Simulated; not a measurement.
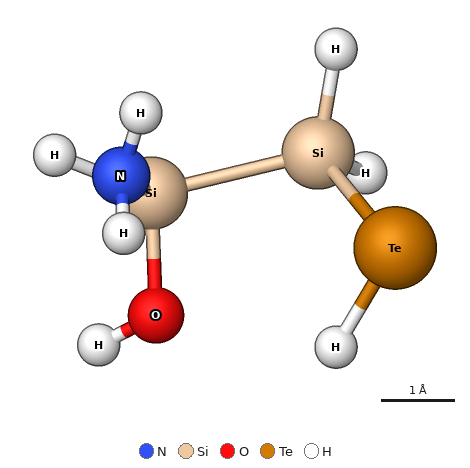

*The structure as given in the input (ball-and-stick view, seen at a tilt).*

**Molecular dynamics of Si$_{2}$NH$_{7}$TeO (part 1 of 5)**

System: Si$_{2}$NH$_{7}$TeO.
Method: RKS B3LYP-D4/def2-SVP.

It belongs to a series of runs on one base structure; here: dynamics from the highest image of the converged band.

The input:
```yaml
crystal:
  periodic: [false, false, false]
  atoms:
    - { symbol: "N", position_ang: [-1.694668, -0.522601, 0.256551] }
    - { symbol: Si, position_ang: [0.117976, -1.109547, 0.355861] }
    - { symbol: O, position_ang: [0.658621, -0.311239, 1.749157] }
    - { symbol: Si, position_ang: [1.207221, 0.144404, -1.341338] }
    - { symbol: Te, position_ang: [0.44096, 2.535469, -0.93596] }
    - { symbol: H, position_ang: [-2.029846, 0.23248, 0.864243] }
    - { symbol: H, position_ang: [-2.163864, -0.507858, -0.650749] }
    - { symbol: H, position_ang: [-1.324591, -1.860568, 0.58147] }
    - { symbol: H, position_ang: [0.684346, -0.857412, 2.543776] }
    - { symbol: H, position_ang: [2.69682, 0.027327, -1.376076] }
    - { symbol: H, position_ang: [0.685241, -0.191855, -2.702184] }
    - { symbol: H, position_ang: [0.798785, 2.366301, 0.689249] }
basis:
  gaussian: { orbitals: def2-SVP }
hamiltonian:
  xc: b3lyp
  dispersion: d4
md:
  timestep: 0.5
  n_steps: 111
  ensemble: nve
  temperature: 100.0
  initial_velocities: maxwell_boltzmann
  seed: 10400
```

Run on 2 threads of Arm Neoverse V2, 24 GiB of memory available, shared host.

Launch command:
```bash
dft run input.yaml --threads 2 --pin off --max-ram 3072MiB --backend cpu --events-out ev --progress --plain --runs-dir out
```

The program's output:
```
Engine: dft, aarch64-unknown-linux-gnu
Functional definition: B3LYP
  parameter a0 = 0.2
  parameter ax = 0.72
  parameter ac = 0.81
  exchange = (1 - a0 - ax)*slater_x + ax*b88_x + a0*exact_x
  correlation = (1 - ac)*vwn_rpa_c + ac*lyp_c
1408 factors; integrals over basis functions are off by at most 3.4e-4 eV
mean field evaluation 1: about -26684.4439 eV, gradient 7.2e1 eV
mean field evaluation 2: about -26650.4722 eV, gradient 1.4e2 eV
mean field evaluation 4: about -26693.9449 eV, gradient 1.4e1 eV
mean field evaluation 8: about -26694.4905 eV, gradient 2.4e-1 eV
mean field evaluation 16: about -26694.4907 eV, gradient 2.7e-5 eV
mean field -26694.49069317 eV, -981.0044387984 hartree, gradient 2.7e-5 eV, S^2 0.000000; 0 other end points of the search recorded, 0 dependent functions left out
the calculation of the forces begins
reference -26694.49098159 eV, -981.0044493975 hartree; 37, 37 occupied and 88, 88 virtual orbitals, 1408 factors
md step     0: t =     0.00 fs  T =   100.0 K  F+E_penalty+E_count = -26695.08231345 eV  E_kin = 0.129260 eV  conserved = -26694.95305345 eV  (29 SCF iters)
these checks for a lower state are left out or cut short: starts, cluster_reference, orbital_swaps, neighbouring_geometries, increment
1408 factors; integrals over basis functions are off by at most 3.4e-4 eV
mean field -26694.48764354 eV, -981.0043267266 hartree, gradient 1.4e-5 eV, S^2 0.000000; 0 other end points of the search recorded, 0 dependent functions left out
the calculation of the forces begins
reference -26694.48793218 eV, -981.0043373336 hartree; 37, 37 occupied and 88, 88 virtual orbitals, 1408 factors
md step     1: t =     0.50 fs  T =    98.4 K  F+E_penalty+E_count = -26695.08022733 eV  E_kin = 0.127219 eV  conserved = -26694.95300791 eV  (26 SCF iters)
[... from here on the SCF iterations and repeated set-up lines of each step are left out, up to the last step ...]
md step     2: t =     1.00 fs  T =    94.2 K  F+E_penalty+E_count = -26695.07462038 eV  E_kin = 0.121735 eV  conserved = -26694.95288573 eV  (26 SCF iters)
md step     3: t =     1.50 fs  T =    88.7 K  F+E_penalty+E_count = -26695.06740080 eV  E_kin = 0.114664 eV  conserved = -26694.95273695 eV  (25 SCF iters)
md step     4: t =     2.00 fs  T =    83.8 K  F+E_penalty+E_count = -26695.06088514 eV  E_kin = 0.108260 eV  conserved = -26694.95262522 eV  (26 SCF iters)
md step     5: t =     2.50 fs  T =    80.6 K  F+E_penalty+E_count = -26695.05682111 eV  E_kin = 0.104226 eV  conserved = -26694.95259545 eV  (26 SCF iters)
md step     6: t =     3.00 fs  T =    79.7 K  F+E_penalty+E_count = -26695.05568270 eV  E_kin = 0.103029 eV  conserved = -26694.95265379 eV  (26 SCF iters)
md step     7: t =     3.50 fs  T =    80.3 K  F+E_penalty+E_count = -26695.05657930 eV  E_kin = 0.103816 eV  conserved = -26694.95276372 eV  (26 SCF iters)
md step     8: t =     4.00 fs  T =    81.2 K  F+E_penalty+E_count = -26695.05781468 eV  E_kin = 0.104948 eV  conserved = -26694.95286703 eV  (26 SCF iters)
md step     9: t =     4.50 fs  T =    81.1 K  F+E_penalty+E_count = -26695.05778380 eV  E_kin = 0.104871 eV  conserved = -26694.95291280 eV  (26 SCF iters)
md step    10: t =     5.00 fs  T =    79.6 K  F+E_penalty+E_count = -26695.05576763 eV  E_kin = 0.102889 eV  conserved = -26694.95287836 eV  (26 SCF iters)
md step    11: t =     5.50 fs  T =    77.0 K  F+E_penalty+E_count = -26695.05229423 eV  E_kin = 0.099518 eV  conserved = -26694.95277579 eV  (27 SCF iters)
md step    12: t =     6.00 fs  T =    74.5 K  F+E_penalty+E_count = -26695.04895530 eV  E_kin = 0.096310 eV  conserved = -26694.95264514 eV  (27 SCF iters)
md step    13: t =     6.50 fs  T =    73.7 K  F+E_penalty+E_count = -26695.04778277 eV  E_kin = 0.095246 eV  conserved = -26694.95253698 eV  (27 SCF iters)
md step    14: t =     7.00 fs  T =    75.8 K  F+E_penalty+E_count = -26695.05045543 eV  E_kin = 0.097964 eV  conserved = -26694.95249186 eV  (27 SCF iters)
md step    15: t =     7.50 fs  T =    81.4 K  F+E_penalty+E_count = -26695.05767901 eV  E_kin = 0.105159 eV  conserved = -26694.95251970 eV  (27 SCF iters)
md step    16: t =     8.00 fs  T =    90.1 K  F+E_penalty+E_count = -26695.06903695 eV  E_kin = 0.116444 eV  conserved = -26694.95259339 eV  (27 SCF iters)
md step    17: t =     8.50 fs  T =   101.1 K  F+E_penalty+E_count = -26695.08340611 eV  E_kin = 0.130746 eV  conserved = -26694.95266039 eV  (26 SCF iters)
md step    18: t =     9.00 fs  T =   113.8 K  F+E_penalty+E_count = -26695.09977699 eV  E_kin = 0.147114 eV  conserved = -26694.95266329 eV  (33 SCF iters)
md step    19: t =     9.50 fs  T =   128.1 K  F+E_penalty+E_count = -26695.11815558 eV  E_kin = 0.165594 eV  conserved = -26694.95256142 eV  (33 SCF iters)
md step    20: t =    10.00 fs  T =   145.3 K  F+E_penalty+E_count = -26695.14020270 eV  E_kin = 0.187855 eV  conserved = -26694.95234729 eV  (31 SCF iters)
md step    21: t =    10.50 fs  T =   168.1 K  F+E_penalty+E_count = -26695.16935748 eV  E_kin = 0.217301 eV  conserved = -26694.95205608 eV  (29 SCF iters, 3 dispersion substeps)
md step    22: t =    11.00 fs  T =   200.0 K  F+E_penalty+E_count = -26695.21032303 eV  E_kin = 0.258563 eV  conserved = -26694.95176006 eV  (31 SCF iters, 3 dispersion substeps)
md step    23: t =    11.50 fs  T =   244.8 K  F+E_penalty+E_count = -26695.26796734 eV  E_kin = 0.316403 eV  conserved = -26694.95156450 eV  (31 SCF iters, 3 dispersion substeps)
md step    24: t =    12.00 fs  T =   304.9 K  F+E_penalty+E_count = -26695.34576331 eV  E_kin = 0.394161 eV  conserved = -26694.95160279 eV  (31 SCF iters, 3 dispersion substeps)
md step    25: t =    12.50 fs  T =   380.5 K  F+E_penalty+E_count = -26695.44385864 eV  E_kin = 0.491816 eV  conserved = -26694.95204267 eV  (32 SCF iters, 3 dispersion substeps)
md step    26: t =    13.00 fs  T =   467.0 K  F+E_penalty+E_count = -26695.55675440 eV  E_kin = 0.603683 eV  conserved = -26694.95307107 eV  (31 SCF iters, 3 dispersion substeps)
md step    27: t =    13.50 fs  T =   554.1 K  F+E_penalty+E_count = -26695.67101870 eV  E_kin = 0.716274 eV  conserved = -26694.95474464 eV  (32 SCF iters, 3 dispersion substeps)
md step    28: t =    14.00 fs  T =   625.7 K  F+E_penalty+E_count = -26695.76542948 eV  E_kin = 0.808834 eV  conserved = -26694.95659560 eV  (32 SCF iters, 3 dispersion substeps)
md step    29: t =    14.50 fs  T =   666.6 K  F+E_penalty+E_count = -26695.81886280 eV  E_kin = 0.861624 eV  conserved = -26694.95723859 eV  (30 SCF iters, 3 dispersion substeps)
md step    30: t =    15.00 fs  T =   676.7 K  F+E_penalty+E_count = -26695.82981550 eV  E_kin = 0.874762 eV  conserved = -26694.95505347 eV  (31 SCF iters, 3 dispersion substeps)
md step    31: t =    15.50 fs  T =   684.5 K  F+E_penalty+E_count = -26695.83569953 eV  E_kin = 0.884848 eV  conserved = -26694.95085194 eV  (31 SCF iters, 3 dispersion substeps)
md step    32: t =    16.00 fs  T =   733.3 K  F+E_penalty+E_count = -26695.89695596 eV  E_kin = 0.947810 eV  conserved = -26694.94914552 eV  (30 SCF iters, 3 dispersion substeps)
md step    33: t =    16.50 fs  T =   838.0 K  F+E_penalty+E_count = -26696.03598340 eV  E_kin = 1.083214 eV  conserved = -26694.95276911 eV  (31 SCF iters, 3 dispersion substeps)
md step    34: t =    17.00 fs  T =   962.2 K  F+E_penalty+E_count = -26696.20195408 eV  E_kin = 1.243725 eV  conserved = -26694.95822951 eV  (31 SCF iters, 3 dispersion substeps)
md step    35: t =    17.50 fs  T =  1049.1 K  F+E_penalty+E_count = -26696.31698068 eV  E_kin = 1.356077 eV  conserved = -26694.96090370 eV  (30 SCF iters, 3 dispersion substeps)
md step    36: t =    18.00 fs  T =  1067.1 K  F+E_penalty+E_count = -26696.33949862 eV  E_kin = 1.379331 eV  conserved = -26694.96016799 eV  (31 SCF iters, 3 dispersion substeps)
md step    37: t =    18.50 fs  T =  1020.3 K  F+E_penalty+E_count = -26696.27666909 eV  E_kin = 1.318856 eV  conserved = -26694.95781328 eV  (31 SCF iters, 3 dispersion substeps)
md step    38: t =    19.00 fs  T =   932.9 K  F+E_penalty+E_count = -26696.16126882 eV  E_kin = 1.205892 eV  conserved = -26694.95537674 eV  (32 SCF iters, 3 dispersion substeps)
md step    39: t =    19.50 fs  T =   832.2 K  F+E_penalty+E_count = -26696.02923761 eV  E_kin = 1.075742 eV  conserved = -26694.95349541 eV  (32 SCF iters, 3 dispersion substeps)
md step    40: t =    20.00 fs  T =   740.4 K  F+E_penalty+E_count = -26695.90930613 eV  E_kin = 0.957049 eV  conserved = -26694.95225700 eV  (30 SCF iters, 3 dispersion substeps)
md step    41: t =    20.50 fs  T =   672.5 K  F+E_penalty+E_count = -26695.82088309 eV  E_kin = 0.869326 eV  conserved = -26694.95155703 eV  (33 SCF iters, 3 dispersion substeps)
md step    42: t =    21.00 fs  T =   637.4 K  F+E_penalty+E_count = -26695.77517305 eV  E_kin = 0.823909 eV  conserved = -26694.95126437 eV  (33 SCF iters, 3 dispersion substeps)
md step    43: t =    21.50 fs  T =   638.8 K  F+E_penalty+E_count = -26695.77695380 eV  E_kin = 0.825673 eV  conserved = -26694.95128112 eV  (32 SCF iters, 3 dispersion substeps)
md step    44: t =    22.00 fs  T =   676.5 K  F+E_penalty+E_count = -26695.82598506 eV  E_kin = 0.874412 eV  conserved = -26694.95157332 eV  (31 SCF iters, 3 dispersion substeps)
md step    45: t =    22.50 fs  T =   746.8 K  F+E_penalty+E_count = -26695.91751177 eV  E_kin = 0.965323 eV  conserved = -26694.95218887 eV  (31 SCF iters, 3 dispersion substeps)
md step    46: t =    23.00 fs  T =   842.0 K  F+E_penalty+E_count = -26696.04158530 eV  E_kin = 1.088323 eV  conserved = -26694.95326205 eV  (31 SCF iters, 3 dispersion substeps)
md step    47: t =    23.50 fs  T =   948.7 K  F+E_penalty+E_count = -26696.18124233 eV  E_kin = 1.226263 eV  conserved = -26694.95497914 eV  (31 SCF iters, 3 dispersion substeps)
md step    48: t =    24.00 fs  T =  1046.5 K  F+E_penalty+E_count = -26696.31020201 eV  E_kin = 1.352758 eV  conserved = -26694.95744448 eV  (31 SCF iters, 3 dispersion substeps)
md step    49: t =    24.50 fs  T =  1107.9 K  F+E_penalty+E_count = -26696.39239976 eV  E_kin = 1.432103 eV  conserved = -26694.96029690 eV  (31 SCF iters, 3 dispersion substeps)
md step    50: t =    25.00 fs  T =  1104.1 K  F+E_penalty+E_count = -26696.38919966 eV  E_kin = 1.427128 eV  conserved = -26694.96207164 eV  (30 SCF iters, 3 dispersion substeps)
md step    51: t =    25.50 fs  T =  1023.2 K  F+E_penalty+E_count = -26696.28268731 eV  E_kin = 1.322544 eV  conserved = -26694.96014301 eV  (31 SCF iters, 3 dispersion substeps)
md step    52: t =    26.00 fs  T =   896.4 K  F+E_penalty+E_count = -26696.11214412 eV  E_kin = 1.158725 eV  conserved = -26694.95341942 eV  (31 SCF iters, 3 dispersion substeps)
md step    53: t =    26.50 fs  T =   801.0 K  F+E_penalty+E_count = -26695.98226821 eV  E_kin = 1.035403 eV  conserved = -26694.94686484 eV  (31 SCF iters, 3 dispersion substeps)
md step    54: t =    27.00 fs  T =   804.8 K  F+E_penalty+E_count = -26695.98822438 eV  E_kin = 1.040304 eV  conserved = -26694.94792020 eV  (31 SCF iters, 3 dispersion substeps)
md step    55: t =    27.50 fs  T =   897.5 K  F+E_penalty+E_count = -26696.11528687 eV  E_kin = 1.160082 eV  conserved = -26694.95520438 eV  (30 SCF iters, 3 dispersion substeps)
md step    56: t =    28.00 fs  T =  1002.3 K  F+E_penalty+E_count = -26696.25642982 eV  E_kin = 1.295578 eV  conserved = -26694.96085221 eV  (31 SCF iters, 3 dispersion substeps)
md step    57: t =    28.50 fs  T =  1051.0 K  F+E_penalty+E_count = -26696.32009156 eV  E_kin = 1.358526 eV  conserved = -26694.96156572 eV  (30 SCF iters, 3 dispersion substeps)
md step    58: t =    29.00 fs  T =  1025.2 K  F+E_penalty+E_count = -26696.28436049 eV  E_kin = 1.325157 eV  conserved = -26694.95920393 eV  (30 SCF iters, 3 dispersion substeps)
md step    59: t =    29.50 fs  T =   944.3 K  F+E_penalty+E_count = -26696.17683808 eV  E_kin = 1.220639 eV  conserved = -26694.95619927 eV  (31 SCF iters, 3 dispersion substeps)
md step    60: t =    30.00 fs  T =   840.0 K  F+E_penalty+E_count = -26696.03955290 eV  E_kin = 1.085814 eV  conserved = -26694.95373872 eV  (30 SCF iters, 3 dispersion substeps)
md step    61: t =    30.50 fs  T =   740.5 K  F+E_penalty+E_count = -26695.90928417 eV  E_kin = 0.957201 eV  conserved = -26694.95208305 eV  (31 SCF iters, 3 dispersion substeps)
md step    62: t =    31.00 fs  T =   665.8 K  F+E_penalty+E_count = -26695.81181288 eV  E_kin = 0.860677 eV  conserved = -26694.95113555 eV  (31 SCF iters, 3 dispersion substeps)
md step    63: t =    31.50 fs  T =   627.9 K  F+E_penalty+E_count = -26695.76232189 eV  E_kin = 0.811575 eV  conserved = -26694.95074691 eV  (33 SCF iters, 3 dispersion substeps)
md step    64: t =    32.00 fs  T =   631.5 K  F+E_penalty+E_count = -26695.76716637 eV  E_kin = 0.816332 eV  conserved = -26694.95083406 eV  (33 SCF iters, 3 dispersion substeps)
md step    65: t =    32.50 fs  T =   675.8 K  F+E_penalty+E_count = -26695.82496763 eV  E_kin = 0.873543 eV  conserved = -26694.95142415 eV  (32 SCF iters, 3 dispersion substeps)
md step    66: t =    33.00 fs  T =   753.2 K  F+E_penalty+E_count = -26695.92624348 eV  E_kin = 0.973577 eV  conserved = -26694.95266639 eV  (31 SCF iters, 3 dispersion substeps)
md step    67: t =    33.50 fs  T =   848.5 K  F+E_penalty+E_count = -26696.05149832 eV  E_kin = 1.096725 eV  conserved = -26694.95477319 eV  (31 SCF iters, 3 dispersion substeps)
md step    68: t =    34.00 fs  T =   937.0 K  F+E_penalty+E_count = -26696.16890898 eV  E_kin = 1.211126 eV  conserved = -26694.95778317 eV  (31 SCF iters, 3 dispersion substeps)
md step    69: t =    34.50 fs  T =   986.0 K  F+E_penalty+E_count = -26696.23554007 eV  E_kin = 1.274559 eV  conserved = -26694.96098094 eV  (31 SCF iters, 3 dispersion substeps)
md step    70: t =    35.00 fs  T =   965.9 K  F+E_penalty+E_count = -26696.21065545 eV  E_kin = 1.248503 eV  conserved = -26694.96215231 eV  (31 SCF iters, 3 dispersion substeps)
md step    71: t =    35.50 fs  T =   875.3 K  F+E_penalty+E_count = -26696.08970303 eV  E_kin = 1.131388 eV  conserved = -26694.95831475 eV  (31 SCF iters, 3 dispersion substeps)
md step    72: t =    36.00 fs  T =   767.7 K  F+E_penalty+E_count = -26695.94267322 eV  E_kin = 0.992322 eV  conserved = -26694.95035163 eV  (31 SCF iters, 3 dispersion substeps)
md step    73: t =    36.50 fs  T =   730.8 K  F+E_penalty+E_count = -26695.89103413 eV  E_kin = 0.944689 eV  conserved = -26694.94634545 eV  (33 SCF iters, 3 dispersion substeps)
md step    74: t =    37.00 fs  T =   805.0 K  F+E_penalty+E_count = -26695.99219131 eV  E_kin = 1.040577 eV  conserved = -26694.95161441 eV  (31 SCF iters, 3 dispersion substeps)
md step    75: t =    37.50 fs  T =   935.7 K  F+E_penalty+E_count = -26696.16917124 eV  E_kin = 1.209531 eV  conserved = -26694.95964067 eV  (30 SCF iters, 3 dispersion substeps)
md step    76: t =    38.00 fs  T =  1032.5 K  F+E_penalty+E_count = -26696.29755430 eV  E_kin = 1.334651 eV  conserved = -26694.96290308 eV  (31 SCF iters, 3 dispersion substeps)
md step    77: t =    38.50 fs  T =  1047.2 K  F+E_penalty+E_count = -26696.31492259 eV  E_kin = 1.353628 eV  conserved = -26694.96129427 eV  (30 SCF iters, 3 dispersion substeps)
md step    78: t =    39.00 fs  T =   986.3 K  F+E_penalty+E_count = -26696.23274274 eV  E_kin = 1.274832 eV  conserved = -26694.95791041 eV  (31 SCF iters, 3 dispersion substeps)
md step    79: t =    39.50 fs  T =   882.2 K  F+E_penalty+E_count = -26696.09521944 eV  E_kin = 1.140384 eV  conserved = -26694.95483505 eV  (31 SCF iters, 3 dispersion substeps)
md step    80: t =    40.00 fs  T =   769.0 K  F+E_penalty+E_count = -26695.94674848 eV  E_kin = 0.994044 eV  conserved = -26694.95270459 eV  (30 SCF iters, 3 dispersion substeps)
md step    81: t =    40.50 fs  T =   671.8 K  F+E_penalty+E_count = -26695.81980753 eV  E_kin = 0.868355 eV  conserved = -26694.95145289 eV  (32 SCF iters, 3 dispersion substeps)
md step    82: t =    41.00 fs  T =   606.1 K  F+E_penalty+E_count = -26695.73425648 eV  E_kin = 0.783412 eV  conserved = -26694.95084493 eV  (33 SCF iters, 3 dispersion substeps)
md step    83: t =    41.50 fs  T =   579.7 K  F+E_penalty+E_count = -26695.70002716 eV  E_kin = 0.749312 eV  conserved = -26694.95071498 eV  (32 SCF iters, 3 dispersion substeps)
md step    84: t =    42.00 fs  T =   594.3 K  F+E_penalty+E_count = -26695.71928223 eV  E_kin = 0.768234 eV  conserved = -26694.95104872 eV  (32 SCF iters, 3 dispersion substeps)
md step    85: t =    42.50 fs  T =   645.7 K  F+E_penalty+E_count = -26695.78660445 eV  E_kin = 0.834622 eV  conserved = -26694.95198222 eV  (32 SCF iters, 3 dispersion substeps)
md step    86: t =    43.00 fs  T =   722.2 K  F+E_penalty+E_count = -26695.88720186 eV  E_kin = 0.933474 eV  conserved = -26694.95372803 eV  (31 SCF iters, 3 dispersion substeps)
md step    87: t =    43.50 fs  T =   803.1 K  F+E_penalty+E_count = -26695.99442009 eV  E_kin = 1.038057 eV  conserved = -26694.95636318 eV  (31 SCF iters, 3 dispersion substeps)
md step    88: t =    44.00 fs  T =   859.3 K  F+E_penalty+E_count = -26696.07006183 eV  E_kin = 1.110708 eV  conserved = -26694.95935348 eV  (31 SCF iters, 3 dispersion substeps)
md step    89: t =    44.50 fs  T =   861.6 K  F+E_penalty+E_count = -26696.07463815 eV  E_kin = 1.113735 eV  conserved = -26694.96090304 eV  (31 SCF iters, 3 dispersion substeps)
md step    90: t =    45.00 fs  T =   802.4 K  F+E_penalty+E_count = -26695.99546657 eV  E_kin = 1.037160 eV  conserved = -26694.95830674 eV  (31 SCF iters, 3 dispersion substeps)
md step    91: t =    45.50 fs  T =   720.6 K  F+E_penalty+E_count = -26695.88288944 eV  E_kin = 0.931422 eV  conserved = -26694.95146758 eV  (31 SCF iters, 3 dispersion substeps)
md step    92: t =    46.00 fs  T =   693.4 K  F+E_penalty+E_count = -26695.84291542 eV  E_kin = 0.896247 eV  conserved = -26694.94666876 eV  (31 SCF iters, 3 dispersion substeps)
md step    93: t =    46.50 fs  T =   769.8 K  F+E_penalty+E_count = -26695.94505747 eV  E_kin = 0.995026 eV  conserved = -26694.95003177 eV  (30 SCF iters, 3 dispersion substeps)
md step    94: t =    47.00 fs  T =   915.2 K  F+E_penalty+E_count = -26696.14051547 eV  E_kin = 1.182926 eV  conserved = -26694.95758905 eV  (30 SCF iters, 3 dispersion substeps)
md step    95: t =    47.50 fs  T =  1046.9 K  F+E_penalty+E_count = -26696.31503725 eV  E_kin = 1.353180 eV  conserved = -26694.96185721 eV  (31 SCF iters, 3 dispersion substeps)
md step    96: t =    48.00 fs  T =  1108.9 K  F+E_penalty+E_count = -26696.39477466 eV  E_kin = 1.433388 eV  conserved = -26694.96138620 eV  (31 SCF iters, 3 dispersion substeps)
md step    97: t =    48.50 fs  T =  1096.1 K  F+E_penalty+E_count = -26696.37555388 eV  E_kin = 1.416790 eV  conserved = -26694.95876432 eV  (31 SCF iters, 3 dispersion substeps)
md step    98: t =    49.00 fs  T =  1032.1 K  F+E_penalty+E_count = -26696.29027118 eV  E_kin = 1.334080 eV  conserved = -26694.95619164 eV  (31 SCF iters, 3 dispersion substeps)
md step    99: t =    49.50 fs  T =   944.9 K  F+E_penalty+E_count = -26696.17573523 eV  E_kin = 1.221341 eV  conserved = -26694.95439426 eV  (31 SCF iters, 3 dispersion substeps)
md step   100: t =    50.00 fs  T =   855.8 K  F+E_penalty+E_count = -26696.05947044 eV  E_kin = 1.106209 eV  conserved = -26694.95326131 eV  (30 SCF iters, 3 dispersion substeps)
md step   101: t =    50.50 fs  T =   779.1 K  F+E_penalty+E_count = -26695.95961619 eV  E_kin = 1.007097 eV  conserved = -26694.95251899 eV  (31 SCF iters, 3 dispersion substeps)
md step   102: t =    51.00 fs  T =   724.3 K  F+E_penalty+E_count = -26695.88821109 eV  E_kin = 0.936174 eV  conserved = -26694.95203720 eV  (31 SCF iters, 3 dispersion substeps)
md step   103: t =    51.50 fs  T =   697.1 K  F+E_penalty+E_count = -26695.85290715 eV  E_kin = 0.901036 eV  conserved = -26694.95187151 eV  (31 SCF iters, 3 dispersion substeps)
md step   104: t =    52.00 fs  T =   699.3 K  F+E_penalty+E_count = -26695.85613462 eV  E_kin = 0.903929 eV  conserved = -26694.95220601 eV  (31 SCF iters, 3 dispersion substeps)
md step   105: t =    52.50 fs  T =   726.6 K  F+E_penalty+E_count = -26695.89247181 eV  E_kin = 0.939200 eV  conserved = -26694.95327146 eV  (31 SCF iters, 3 dispersion substeps)
md step   106: t =    53.00 fs  T =   766.2 K  F+E_penalty+E_count = -26695.94557145 eV  E_kin = 0.990360 eV  conserved = -26694.95521113 eV  (31 SCF iters, 3 dispersion substeps)
```

Run time: the B3LYP-D4/def2-SVP dynamics run behind this (12 atoms in its input) took 7.9 min of wall time on 2 threads of Arm Neoverse V2. The machine was shared, so the time is rough. The program was a development build.
